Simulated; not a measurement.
**SiPNH6: molecular dynamics (part 1 of 5)**

- system: SiPNH6
- method: RKS r2SCAN-D4/def2-SVP

It belongs to a series of runs on one base structure; here: dynamics from the highest image of the converged band. Figures and captions count atoms from 1; the log counts them from 0 in places.

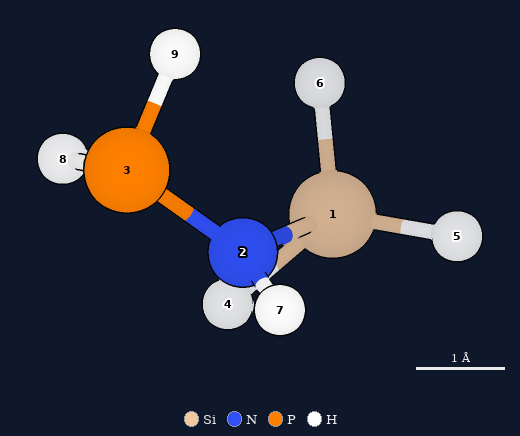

The starting structure (ball-and-stick view, seen at a tilt; atoms are numbered from 1 in the order of the input). Bond lengths as drawn: H–N 1.02 Å, H–P 1.44 Å, H–Si 1.50 to 1.62 Å, N–P 1.75 Å and N–Si 1.96 Å.

Results in brief

| quantity | value |
| --- | --- |
| outcome | finished |
| mean temperature over the second half | 650 K |
| trajectory | 200 steps, 100 fs |
| ensemble | nve |
| temperature in the input | 100.0 K |
| time step | 0.5 fs |
| potential energy (last step) | −18743.2877 eV |
| mean-field energy (last step) | −18743.2421 eV |
| largest force (length of the vector) (last step) | 2.893 eV/Å |
| hardware | 2 threads of AMD EPYC (Zen 3), 16 GiB of memory available, shared host |
| wall time | 8.2 min (CPU time 16 min) |
| peak memory | 0.17 GiB |

Remarks

So short a trajectory is not equilibrated.

Input file
```yaml
crystal:
  periodic: [false, false, false]
  atoms:
    - { symbol: Si, position_ang: [-0.720716, 0.768164, -1.052746] }
    - { symbol: "N", position_ang: [0.688926, -0.324511, -0.248596] }
    - { symbol: P, position_ang: [0.632107, -1.072359, 1.328755] }
    - { symbol: H, position_ang: [-0.193451, -0.754464, -1.202047] }
    - { symbol: H, position_ang: [0.053223, 1.925185, -1.62555] }
    - { symbol: H, position_ang: [-1.406473, 1.312951, 0.170536] }
    - { symbol: H, position_ang: [1.627801, -0.236866, -0.641415] }
    - { symbol: H, position_ang: [-0.660669, -1.676662, 1.167443] }
    - { symbol: H, position_ang: [0.067749, 0.012162, 2.086521] }
basis:
  gaussian: { orbitals: def2-SVP }
hamiltonian:
  xc: r2scan
  dispersion: d4
md:
  timestep: 0.5
  n_steps: 200
  ensemble: nve
  temperature: 100.0
  initial_velocities: maxwell_boltzmann
  seed: 6540
```

Command:
```bash
dft run input.yaml --threads 2 --pin off --max-ram 3072MiB --backend cpu --events-out ev --progress --plain --runs-dir out
```

What the program printed
```
Engine: dft, x86_64-unknown-linux-gnu
Functional definition: r2SCAN
  parameter k0 = 0.174
  parameter k1 = 0.065
  parameter a1 = 4.9479
  exchange = r2scan_x(k0 = k0, k1 = k1, a1 = a1)
  correlation = r2scan_c
923 factors; their error is unknown
mean field evaluation 1: about -18737.5176 eV, gradient 4.9e1 eV
mean field evaluation 2: about -18714.3189 eV, gradient 1.0e2 eV
mean field evaluation 4: about -18742.3102 eV, gradient 7.3e0 eV
mean field evaluation 8: about -18742.5391 eV, gradient 4.6e-2 eV
mean field evaluation 16: about -18742.4887 eV, gradient 4.7e-5 eV
mean field -18742.48870667 eV, -688.7737558549 hartree, gradient 4.7e-5 eV, S^2 0.000000; 0 other end points of the search recorded, 0 dependent functions left out
the calculation of the forces begins
reference -18742.48871610 eV, -688.7737562016 hartree; 21, 21 occupied and 59, 59 virtual orbitals, 923 factors
md step     0: t =     0.00 fs  T =   100.0 K  F+E_penalty+E_count = -18742.53172692 eV  E_kin = 0.090482 eV  conserved = -18742.44124492 eV  (26 SCF iters)
these checks for a lower state are left out or cut short: starts, cluster_reference, orbital_swaps, neighbouring_geometries, increment
923 factors; their error is unknown
mean field -18742.48613186 eV, -688.7736612324 hartree, gradient 8.2e-6 eV, S^2 0.000000; 0 other end points of the search recorded, 0 dependent functions left out
the calculation of the forces begins
reference -18742.48614129 eV, -688.7736615790 hartree; 21, 21 occupied and 59, 59 virtual orbitals, 923 factors
md step     1: t =     0.50 fs  T =    97.3 K  F+E_penalty+E_count = -18742.52916900 eV  E_kin = 0.087997 eV  conserved = -18742.44117186 eV  (31 SCF iters)
[... from here on the SCF iterations and repeated set-up lines of each step are left out, up to the last step ...]
md step     2: t =     1.00 fs  T =    90.1 K  F+E_penalty+E_count = -18742.52253509 eV  E_kin = 0.081515 eV  conserved = -18742.44101972 eV  (32 SCF iters)
md step     3: t =     1.50 fs  T =    81.0 K  F+E_penalty+E_count = -18742.51415687 eV  E_kin = 0.073312 eV  conserved = -18742.44084516 eV  (31 SCF iters)
md step     4: t =     2.00 fs  T =    73.0 K  F+E_penalty+E_count = -18742.50675617 eV  E_kin = 0.066057 eV  conserved = -18742.44069908 eV  (31 SCF iters)
md step     5: t =     2.50 fs  T =    68.5 K  F+E_penalty+E_count = -18742.50263334 eV  E_kin = 0.062018 eV  conserved = -18742.44061542 eV  (31 SCF iters)
md step     6: t =     3.00 fs  T =    69.1 K  F+E_penalty+E_count = -18742.50311301 eV  E_kin = 0.062505 eV  conserved = -18742.44060816 eV  (31 SCF iters)
md step     7: t =     3.50 fs  T =    74.8 K  F+E_penalty+E_count = -18742.50832096 eV  E_kin = 0.067652 eV  conserved = -18742.44066938 eV  (31 SCF iters)
md step     8: t =     4.00 fs  T =    84.6 K  F+E_penalty+E_count = -18742.51731439 eV  E_kin = 0.076544 eV  conserved = -18742.44077047 eV  (31 SCF iters)
md step     9: t =     4.50 fs  T =    96.9 K  F+E_penalty+E_count = -18742.52854904 eV  E_kin = 0.087683 eV  conserved = -18742.44086589 eV  (31 SCF iters)
md step    10: t =     5.00 fs  T =   110.2 K  F+E_penalty+E_count = -18742.54060687 eV  E_kin = 0.099702 eV  conserved = -18742.44090518 eV  (30 SCF iters)
md step    11: t =     5.50 fs  T =   123.9 K  F+E_penalty+E_count = -18742.55298053 eV  E_kin = 0.112125 eV  conserved = -18742.44085533 eV  (31 SCF iters)
md step    12: t =     6.00 fs  T =   139.1 K  F+E_penalty+E_count = -18742.56656289 eV  E_kin = 0.125836 eV  conserved = -18742.44072689 eV  (31 SCF iters)
md step    13: t =     6.50 fs  T =   157.9 K  F+E_penalty+E_count = -18742.58346020 eV  E_kin = 0.142876 eV  conserved = -18742.44058423 eV  (30 SCF iters)
md step    14: t =     7.00 fs  T =   182.9 K  F+E_penalty+E_count = -18742.60600503 eV  E_kin = 0.165485 eV  conserved = -18742.44052023 eV  (30 SCF iters)
md step    15: t =     7.50 fs  T =   215.2 K  F+E_penalty+E_count = -18742.63536300 eV  E_kin = 0.194757 eV  conserved = -18742.44060575 eV  (30 SCF iters)
md step    16: t =     8.00 fs  T =   253.8 K  F+E_penalty+E_count = -18742.67050723 eV  E_kin = 0.229663 eV  conserved = -18742.44084466 eV  (31 SCF iters)
md step    17: t =     8.50 fs  T =   295.1 K  F+E_penalty+E_count = -18742.70818979 eV  E_kin = 0.267012 eV  conserved = -18742.44117793 eV  (28 SCF iters)
md step    18: t =     9.00 fs  T =   334.2 K  F+E_penalty+E_count = -18742.74389152 eV  E_kin = 0.302377 eV  conserved = -18742.44151434 eV  (31 SCF iters)
md step    19: t =     9.50 fs  T =   366.4 K  F+E_penalty+E_count = -18742.77328444 eV  E_kin = 0.331535 eV  conserved = -18742.44174976 eV  (29 SCF iters)
md step    20: t =    10.00 fs  T =   389.1 K  F+E_penalty+E_count = -18742.79385226 eV  E_kin = 0.352086 eV  conserved = -18742.44176646 eV  (29 SCF iters)
md step    21: t =    10.50 fs  T =   403.5 K  F+E_penalty+E_count = -18742.80657832 eV  E_kin = 0.365119 eV  conserved = -18742.44145958 eV  (28 SCF iters)
md step    22: t =    11.00 fs  T =   415.9 K  F+E_penalty+E_count = -18742.81719984 eV  E_kin = 0.376347 eV  conserved = -18742.44085314 eV  (28 SCF iters)
md step    23: t =    11.50 fs  T =   436.8 K  F+E_penalty+E_count = -18742.83544641 eV  E_kin = 0.395222 eV  conserved = -18742.44022445 eV  (28 SCF iters)
md step    24: t =    12.00 fs  T =   476.0 K  F+E_penalty+E_count = -18742.87074221 eV  E_kin = 0.430713 eV  conserved = -18742.44002951 eV  (28 SCF iters)
md step    25: t =    12.50 fs  T =   536.2 K  F+E_penalty+E_count = -18742.92574404 eV  E_kin = 0.485207 eV  conserved = -18742.44053727 eV  (28 SCF iters)
md step    26: t =    13.00 fs  T =   609.2 K  F+E_penalty+E_count = -18742.99278188 eV  E_kin = 0.551248 eV  conserved = -18742.44153393 eV  (28 SCF iters, 3 dispersion substeps)
md step    27: t =    13.50 fs  T =   679.3 K  F+E_penalty+E_count = -18743.05711150 eV  E_kin = 0.614634 eV  conserved = -18742.44247766 eV  (28 SCF iters, 3 dispersion substeps)
md step    28: t =    14.00 fs  T =   731.4 K  F+E_penalty+E_count = -18743.10474570 eV  E_kin = 0.661810 eV  conserved = -18742.44293613 eV  (28 SCF iters, 3 dispersion substeps)
md step    29: t =    14.50 fs  T =   758.2 K  F+E_penalty+E_count = -18743.12888656 eV  E_kin = 0.686071 eV  conserved = -18742.44281560 eV  (28 SCF iters, 3 dispersion substeps)
md step    30: t =    15.00 fs  T =   761.7 K  F+E_penalty+E_count = -18743.13152620 eV  E_kin = 0.689244 eV  conserved = -18742.44228244 eV  (28 SCF iters, 3 dispersion substeps)
md step    31: t =    15.50 fs  T =   751.0 K  F+E_penalty+E_count = -18743.12107884 eV  E_kin = 0.679485 eV  conserved = -18742.44159424 eV  (28 SCF iters, 3 dispersion substeps)
md step    32: t =    16.00 fs  T =   737.7 K  F+E_penalty+E_count = -18743.10847623 eV  E_kin = 0.667492 eV  conserved = -18742.44098398 eV  (28 SCF iters, 3 dispersion substeps)
md step    33: t =    16.50 fs  T =   732.6 K  F+E_penalty+E_count = -18743.10350478 eV  E_kin = 0.662891 eV  conserved = -18742.44061382 eV  (27 SCF iters, 3 dispersion substeps)
md step    34: t =    17.00 fs  T =   742.3 K  F+E_penalty+E_count = -18743.11222202 eV  E_kin = 0.671669 eV  conserved = -18742.44055273 eV  (27 SCF iters, 3 dispersion substeps)
md step    35: t =    17.50 fs  T =   768.2 K  F+E_penalty+E_count = -18743.13582086 eV  E_kin = 0.695042 eV  conserved = -18742.44077864 eV  (27 SCF iters, 3 dispersion substeps)
md step    36: t =    18.00 fs  T =   806.5 K  F+E_penalty+E_count = -18743.17091639 eV  E_kin = 0.729707 eV  conserved = -18742.44120952 eV  (28 SCF iters, 3 dispersion substeps)
md step    37: t =    18.50 fs  T =   850.0 K  F+E_penalty+E_count = -18743.21081013 eV  E_kin = 0.769068 eV  conserved = -18742.44174175 eV  (26 SCF iters, 3 dispersion substeps)
md step    38: t =    19.00 fs  T =   889.6 K  F+E_penalty+E_count = -18743.24716589 eV  E_kin = 0.804903 eV  conserved = -18742.44226313 eV  (28 SCF iters, 3 dispersion substeps)
md step    39: t =    19.50 fs  T =   916.5 K  F+E_penalty+E_count = -18743.27188420 eV  E_kin = 0.829251 eV  conserved = -18742.44263284 eV  (28 SCF iters, 3 dispersion substeps)
md step    40: t =    20.00 fs  T =   924.8 K  F+E_penalty+E_count = -18743.27940440 eV  E_kin = 0.836736 eV  conserved = -18742.44266805 eV  (28 SCF iters, 3 dispersion substeps)
md step    41: t =    20.50 fs  T =   914.3 K  F+E_penalty+E_count = -18743.26950158 eV  E_kin = 0.827291 eV  conserved = -18742.44221076 eV  (27 SCF iters, 3 dispersion substeps)
md step    42: t =    21.00 fs  T =   893.2 K  F+E_penalty+E_count = -18743.24945931 eV  E_kin = 0.808154 eV  conserved = -18742.44130532 eV  (28 SCF iters, 3 dispersion substeps)
md step    43: t =    21.50 fs  T =   876.1 K  F+E_penalty+E_count = -18743.23306181 eV  E_kin = 0.792713 eV  conserved = -18742.44034858 eV  (28 SCF iters, 3 dispersion substeps)
md step    44: t =    22.00 fs  T =   878.2 K  F+E_penalty+E_count = -18743.23452306 eV  E_kin = 0.794589 eV  conserved = -18742.43993384 eV  (28 SCF iters, 3 dispersion substeps)
md step    45: t =    22.50 fs  T =   905.7 K  F+E_penalty+E_count = -18743.25985958 eV  E_kin = 0.819488 eV  conserved = -18742.44037121 eV  (28 SCF iters, 3 dispersion substeps)
md step    46: t =    23.00 fs  T =   951.7 K  F+E_penalty+E_count = -18743.30246812 eV  E_kin = 0.861087 eV  conserved = -18742.44138104 eV  (28 SCF iters, 3 dispersion substeps)
md step    47: t =    23.50 fs  T =   999.9 K  F+E_penalty+E_count = -18743.34710535 eV  E_kin = 0.904751 eV  conserved = -18742.44235461 eV  (28 SCF iters, 3 dispersion substeps)
md step    48: t =    24.00 fs  T =  1034.3 K  F+E_penalty+E_count = -18743.37873475 eV  E_kin = 0.935888 eV  conserved = -18742.44284690 eV  (28 SCF iters, 3 dispersion substeps)
md step    49: t =    24.50 fs  T =  1046.1 K  F+E_penalty+E_count = -18743.38932471 eV  E_kin = 0.946547 eV  conserved = -18742.44277742 eV  (28 SCF iters, 3 dispersion substeps)
md step    50: t =    25.00 fs  T =  1035.7 K  F+E_penalty+E_count = -18743.37940040 eV  E_kin = 0.937084 eV  conserved = -18742.44231637 eV  (28 SCF iters, 3 dispersion substeps)
md step    51: t =    25.50 fs  T =  1010.1 K  F+E_penalty+E_count = -18743.35570345 eV  E_kin = 0.913998 eV  conserved = -18742.44170571 eV  (28 SCF iters, 3 dispersion substeps)
md step    52: t =    26.00 fs  T =   979.6 K  F+E_penalty+E_count = -18743.32754357 eV  E_kin = 0.886388 eV  conserved = -18742.44115544 eV  (28 SCF iters, 3 dispersion substeps)
md step    53: t =    26.50 fs  T =   953.4 K  F+E_penalty+E_count = -18743.30349337 eV  E_kin = 0.862684 eV  conserved = -18742.44080907 eV  (28 SCF iters, 3 dispersion substeps)
md step    54: t =    27.00 fs  T =   937.6 K  F+E_penalty+E_count = -18743.28910296 eV  E_kin = 0.848376 eV  conserved = -18742.44072714 eV  (28 SCF iters, 3 dispersion substeps)
md step    55: t =    27.50 fs  T =   933.9 K  F+E_penalty+E_count = -18743.28587939 eV  E_kin = 0.844985 eV  conserved = -18742.44089458 eV  (28 SCF iters, 3 dispersion substeps)
md step    56: t =    28.00 fs  T =   939.6 K  F+E_penalty+E_count = -18743.29142465 eV  E_kin = 0.850174 eV  conserved = -18742.44125067 eV  (26 SCF iters, 3 dispersion substeps)
md step    57: t =    28.50 fs  T =   948.9 K  F+E_penalty+E_count = -18743.30033834 eV  E_kin = 0.858629 eV  conserved = -18742.44170945 eV  (28 SCF iters, 3 dispersion substeps)
md step    58: t =    29.00 fs  T =   954.2 K  F+E_penalty+E_count = -18743.30557659 eV  E_kin = 0.863421 eV  conserved = -18742.44215570 eV  (28 SCF iters, 3 dispersion substeps)
md step    59: t =    29.50 fs  T =   948.1 K  F+E_penalty+E_count = -18743.30031419 eV  E_kin = 0.857888 eV  conserved = -18742.44242626 eV  (28 SCF iters, 3 dispersion substeps)
md step    60: t =    30.00 fs  T =   926.3 K  F+E_penalty+E_count = -18743.28049358 eV  E_kin = 0.838161 eV  conserved = -18742.44233270 eV  (28 SCF iters, 3 dispersion substeps)
md step    61: t =    30.50 fs  T =   890.5 K  F+E_penalty+E_count = -18743.24757224 eV  E_kin = 0.805781 eV  conserved = -18742.44179109 eV  (28 SCF iters, 3 dispersion substeps)
md step    62: t =    31.00 fs  T =   849.4 K  F+E_penalty+E_count = -18743.20954667 eV  E_kin = 0.768546 eV  conserved = -18742.44100067 eV  (28 SCF iters, 3 dispersion substeps)
md step    63: t =    31.50 fs  T =   814.9 K  F+E_penalty+E_count = -18743.17780509 eV  E_kin = 0.737353 eV  conserved = -18742.44045205 eV  (28 SCF iters, 3 dispersion substeps)
md step    64: t =    32.00 fs  T =   795.1 K  F+E_penalty+E_count = -18743.16000218 eV  E_kin = 0.719423 eV  conserved = -18742.44057947 eV  (28 SCF iters, 3 dispersion substeps)
md step    65: t =    32.50 fs  T =   787.6 K  F+E_penalty+E_count = -18743.15395756 eV  E_kin = 0.712623 eV  conserved = -18742.44133492 eV  (28 SCF iters, 3 dispersion substeps)
md step    66: t =    33.00 fs  T =   780.5 K  F+E_penalty+E_count = -18743.14838949 eV  E_kin = 0.706184 eV  conserved = -18742.44220589 eV  (28 SCF iters, 3 dispersion substeps)
md step    67: t =    33.50 fs  T =   759.9 K  F+E_penalty+E_count = -18743.13024886 eV  E_kin = 0.687586 eV  conserved = -18742.44266264 eV  (28 SCF iters, 3 dispersion substeps)
md step    68: t =    34.00 fs  T =   718.4 K  F+E_penalty+E_count = -18743.09251422 eV  E_kin = 0.650001 eV  conserved = -18742.44251370 eV  (28 SCF iters, 3 dispersion substeps)
md step    69: t =    34.50 fs  T =   658.0 K  F+E_penalty+E_count = -18743.03725215 eV  E_kin = 0.595341 eV  conserved = -18742.44191068 eV  (28 SCF iters, 3 dispersion substeps)
md step    70: t =    35.00 fs  T =   588.4 K  F+E_penalty+E_count = -18742.97355400 eV  E_kin = 0.532390 eV  conserved = -18742.44116390 eV  (28 SCF iters, 3 dispersion substeps)
md step    71: t =    35.50 fs  T =   522.0 K  F+E_penalty+E_count = -18742.91290613 eV  E_kin = 0.472341 eV  conserved = -18742.44056520 eV  (28 SCF iters, 3 dispersion substeps)
md step    72: t =    36.00 fs  T =   469.0 K  F+E_penalty+E_count = -18742.86468492 eV  E_kin = 0.424403 eV  conserved = -18742.44028219 eV  (28 SCF iters, 3 dispersion substeps)
md step    73: t =    36.50 fs  T =   434.5 K  F+E_penalty+E_count = -18742.83346830 eV  E_kin = 0.393135 eV  conserved = -18742.44033336 eV  (28 SCF iters, 3 dispersion substeps)
md step    74: t =    37.00 fs  T =   417.7 K  F+E_penalty+E_count = -18742.81860988 eV  E_kin = 0.377974 eV  conserved = -18742.44063601 eV  (28 SCF iters, 3 dispersion substeps)
md step    75: t =    37.50 fs  T =   413.7 K  F+E_penalty+E_count = -18742.81541575 eV  E_kin = 0.374333 eV  conserved = -18742.44108260 eV  (28 SCF iters, 3 dispersion substeps)
md step    76: t =    38.00 fs  T =   414.7 K  F+E_penalty+E_count = -18742.81684422 eV  E_kin = 0.375266 eV  conserved = -18742.44157804 eV  (28 SCF iters, 3 dispersion substeps)
md step    77: t =    38.50 fs  T =   412.4 K  F+E_penalty+E_count = -18742.81515533 eV  E_kin = 0.373139 eV  conserved = -18742.44201602 eV  (28 SCF iters, 3 dispersion substeps)
md step    78: t =    39.00 fs  T =   399.6 K  F+E_penalty+E_count = -18742.80377396 eV  E_kin = 0.361537 eV  conserved = -18742.44223676 eV  (28 SCF iters, 3 dispersion substeps)
md step    79: t =    39.50 fs  T =   373.3 K  F+E_penalty+E_count = -18742.77986042 eV  E_kin = 0.337814 eV  conserved = -18742.44204608 eV  (28 SCF iters, 3 dispersion substeps)
md step    80: t =    40.00 fs  T =   337.9 K  F+E_penalty+E_count = -18742.74710964 eV  E_kin = 0.305740 eV  conserved = -18742.44136974 eV  (28 SCF iters, 3 dispersion substeps)
md step    81: t =    40.50 fs  T =   305.0 K  F+E_penalty+E_count = -18742.71645133 eV  E_kin = 0.275984 eV  conserved = -18742.44046708 eV  (28 SCF iters, 3 dispersion substeps)
md step    82: t =    41.00 fs  T =   289.4 K  F+E_penalty+E_count = -18742.70176204 eV  E_kin = 0.261840 eV  conserved = -18742.43992178 eV  (28 SCF iters, 3 dispersion substeps)
md step    83: t =    41.50 fs  T =   299.5 K  F+E_penalty+E_count = -18742.71116524 eV  E_kin = 0.270956 eV  conserved = -18742.44020876 eV  (28 SCF iters, 3 dispersion substeps)
md step    84: t =    42.00 fs  T =   330.5 K  F+E_penalty+E_count = -18742.74025451 eV  E_kin = 0.299044 eV  conserved = -18742.44121075 eV  (28 SCF iters, 3 dispersion substeps)
md step    85: t =    42.50 fs  T =   366.5 K  F+E_penalty+E_count = -18742.77389021 eV  E_kin = 0.331591 eV  conserved = -18742.44229909 eV  (28 SCF iters, 3 dispersion substeps)
md step    86: t =    43.00 fs  T =   389.6 K  F+E_penalty+E_count = -18742.79541815 eV  E_kin = 0.352539 eV  conserved = -18742.44287924 eV  (28 SCF iters, 3 dispersion substeps)
md step    87: t =    43.50 fs  T =   390.0 K  F+E_penalty+E_count = -18742.79565732 eV  E_kin = 0.352898 eV  conserved = -18742.44275970 eV  (28 SCF iters, 3 dispersion substeps)
md step    88: t =    44.00 fs  T =   369.1 K  F+E_penalty+E_count = -18742.77611775 eV  E_kin = 0.334007 eV  conserved = -18742.44211107 eV  (28 SCF iters, 3 dispersion substeps)
md step    89: t =    44.50 fs  T =   337.5 K  F+E_penalty+E_count = -18742.74667089 eV  E_kin = 0.305415 eV  conserved = -18742.44125561 eV  (28 SCF iters, 3 dispersion substeps)
md step    90: t =    45.00 fs  T =   309.6 K  F+E_penalty+E_count = -18742.72062353 eV  E_kin = 0.280111 eV  conserved = -18742.44051221 eV  (28 SCF iters, 3 dispersion substeps)
md step    91: t =    45.50 fs  T =   297.9 K  F+E_penalty+E_count = -18742.70967687 eV  E_kin = 0.269568 eV  conserved = -18742.44010928 eV  (28 SCF iters, 3 dispersion substeps)
md step    92: t =    46.00 fs  T =   309.6 K  F+E_penalty+E_count = -18742.72026143 eV  E_kin = 0.280126 eV  conserved = -18742.44013556 eV  (28 SCF iters, 3 dispersion substeps)
md step    93: t =    46.50 fs  T =   344.3 K  F+E_penalty+E_count = -18742.75205140 eV  E_kin = 0.311510 eV  conserved = -18742.44054152 eV  (28 SCF iters, 3 dispersion substeps)
md step    94: t =    47.00 fs  T =   395.1 K  F+E_penalty+E_count = -18742.79866228 eV  E_kin = 0.357469 eV  conserved = -18742.44119302 eV  (28 SCF iters, 3 dispersion substeps)
md step    95: t =    47.50 fs  T =   450.7 K  F+E_penalty+E_count = -18742.84976083 eV  E_kin = 0.407831 eV  conserved = -18742.44193002 eV  (27 SCF iters, 3 dispersion substeps)
md step    96: t =    48.00 fs  T =   498.6 K  F+E_penalty+E_count = -18742.89371390 eV  E_kin = 0.451134 eV  conserved = -18742.44258001 eV  (29 SCF iters, 3 dispersion substeps)
md step    97: t =    48.50 fs  T =   527.8 K  F+E_penalty+E_count = -18742.92051551 eV  E_kin = 0.477585 eV  conserved = -18742.44293055 eV  (29 SCF iters, 3 dispersion substeps)
md step    98: t =    49.00 fs  T =   533.2 K  F+E_penalty+E_count = -18742.92520485 eV  E_kin = 0.482452 eV  conserved = -18742.44275306 eV  (29 SCF iters, 3 dispersion substeps)
md step    99: t =    49.50 fs  T =   518.6 K  F+E_penalty+E_count = -18742.91123342 eV  E_kin = 0.469274 eV  conserved = -18742.44195914 eV  (29 SCF iters, 3 dispersion substeps)
md step   100: t =    50.00 fs  T =   497.9 K  F+E_penalty+E_count = -18742.89137013 eV  E_kin = 0.450536 eV  conserved = -18742.44083430 eV  (29 SCF iters, 3 dispersion substeps)
md step   101: t =    50.50 fs  T =   489.5 K  F+E_penalty+E_count = -18742.88297441 eV  E_kin = 0.442937 eV  conserved = -18742.44003727 eV  (29 SCF iters, 3 dispersion substeps)
```
